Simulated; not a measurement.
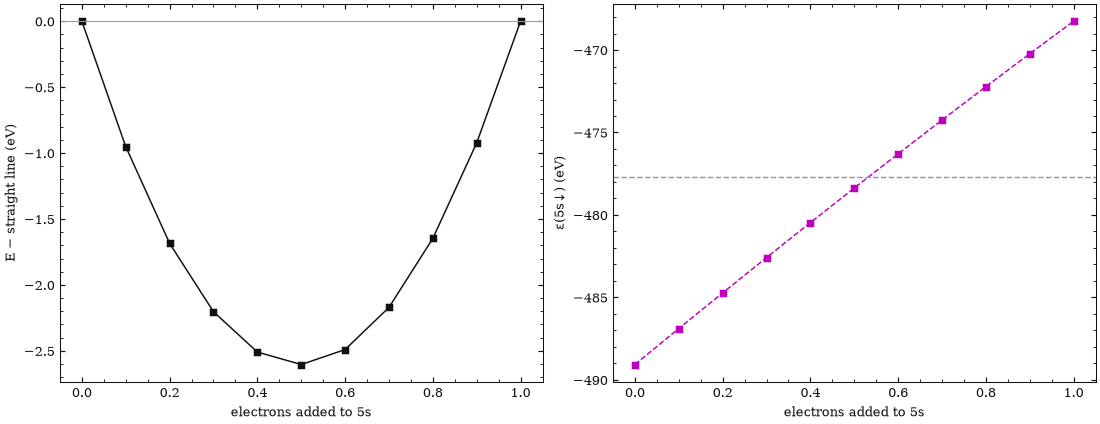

Level of theory: scalar-relativistic Kohn-Sham, BLYP, spin-polarised, spherical densities, finite nucleus. Computed with the in-house radial solver. The occupation of the 5s shell is varied from Md³⁺ ([Kr] 4d10 4f14 5s1 5p6 5d10 5f13 6s2 6p6 (high spin)) to Md²⁺ ([Rn] 5f13 (high spin)), with spherical fractional occupations. The plot shows the total energy less the straight line between the end points, and the eigenvalue of 5s↓ (the dashed line is minus the energy to take the whole electron out).

Question: Is the energy convex or concave in the occupation, and by how much?

Answer: The curve is convex (below the straight line), with the largest deviation among the points computed, −2.60 eV, at 0.5. The end points differ by 477.7 eV, the energy to take the electron out. The eigenvalue, which is the slope of the energy (Janak's theorem), moves from −489.1 eV at 0 to −468.3 eV at 1; for a straight line it would stay constant, and a parabola would sag by an eighth of this change, scaled to a whole electron, 2.60 eV. Convexity is the delocalisation error: fractional charges are too low in energy. The shell lies under occupied ones, so the straight line is a guide here rather than an exact condition.

Cost: 11 timed runs behind this took 0.29 to 0.47 s of wall time each (median 0.41 s), on one thread (processor not recorded).
